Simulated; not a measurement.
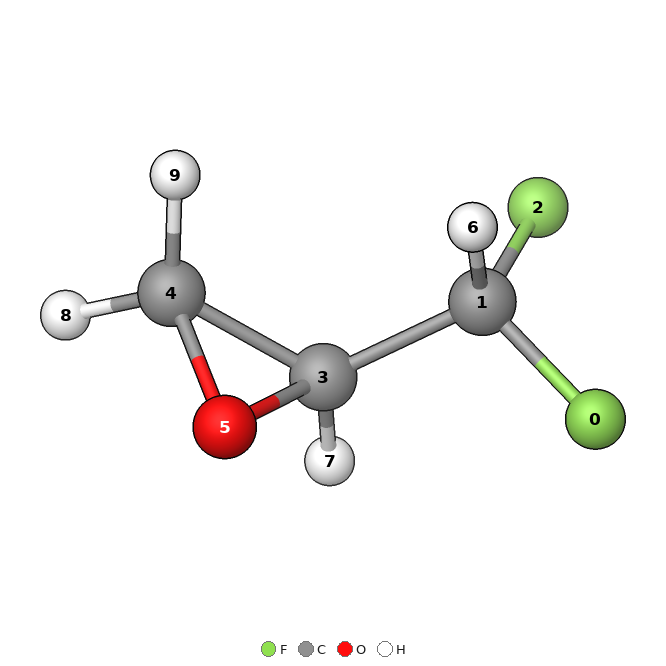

The structure as it stands in the input. Atoms are numbered from 0, in the order of the input.

Input file:

```yaml
crystal:
  periodic: [false, false, false]
  atoms:
    - {symbol: F, position_ang: [0.075441, -2.158801, 0.771103]}
    - {symbol: C, position_ang: [0.577462, -1.048858, 0.178538]}
    - {symbol: F, position_ang: [1.165273, -1.442521, -0.979635]}
    - {symbol: C, position_ang: [-0.523281, -0.081064, -0.120061]}
    - {symbol: C, position_ang: [-0.237938, 1.346372, -0.165710]}
    - {symbol: O, position_ang: [-0.882465, 0.762314, 0.953590]}
    - {symbol: H, position_ang: [1.339278, -0.620020, 0.837879]}
    - {symbol: H, position_ang: [-1.346379, -0.493216, -0.700422]}
    - {symbol: H, position_ang: [-0.860213, 1.987474, -0.783196]}
    - {symbol: H, position_ang: [0.775921, 1.697216, 0.010914]}
basis:
  gaussian: {orbitals: def2-SVP}
hamiltonian: {xc: {name: r2SCAN}, dispersion: d3bj}
md: {timestep: 2 fs, n_steps: 30, ensemble: nvt_langevin, temperature: 1000, initial_velocities: maxwell_boltzmann, friction: 0.01, seed: 218}
```

It was started with:

```sh
dft run in.yaml --threads 2 --pin off --events-out ev --progress --plain --max-ram 32768MiB --backend cpu
```

What the program printed (its end):

```
mean field -10641.75498318 eV, -391.0772823912 hartree, gradient 2.7e-5 eV, S^2 0.000000; 1 other end points of the search recorded, 0 dependent functions left out
the calculation of the forces begins
reference -10641.75499050 eV, -391.0772826604 hartree; 24, 24 occupied and 80, 80 virtual orbitals, 1145 factors
md step    30: t =    60.00 fs  T =   844.3 K  F+E_penalty+E_count = -10641.79835362 eV  E_kin = 1.091367 eV  (30 SCF iters, 3 dispersion substeps)
Total energy: -10641.79836094 eV, -391.0788764947 hartree
Atom 0 at     0.341598    -2.290912     0.749463 Å, force    -0.308320     0.680877    -0.366760 eV/Å
Atom 1 at     0.622112    -1.011219     0.380106 Å, force    -0.482706     0.462941    -1.620042 eV/Å
Atom 2 at     1.408378    -1.068837    -0.771862 Å, force    -0.481755    -0.095692     1.083252 eV/Å
Atom 3 at    -0.610573    -0.149879     0.029015 Å, force    -0.326737    -2.134388     0.246446 eV/Å
Atom 4 at    -0.600561     1.211748    -0.365453 Å, force     1.293949     3.803429    -2.860109 eV/Å
Atom 5 at    -1.002061     0.915079     0.912305 Å, force    -0.480844    -0.808999     0.803765 eV/Å
Atom 6 at     1.146266    -0.538962     1.189725 Å, force     0.887185     0.443070     0.648824 eV/Å
Atom 7 at    -1.432273    -0.711531    -0.423273 Å, force    -0.271393    -0.465185     0.293069 eV/Å
Atom 8 at    -1.331874     1.700309    -1.146530 Å, force     0.677915    -1.264852     1.448477 eV/Å
Atom 9 at     0.367417     1.789612    -0.469878 Å, force    -0.507295    -0.621200     0.323079 eV/Å
Dipole moment:    -0.036704     0.232813    -0.156173 e Å
```

The calculation finished and met its thresholds.

Time and hardware: the run behind this (10 atoms in its input) took 2.5 min on 2 threads (processor not recorded). The program was a development build.
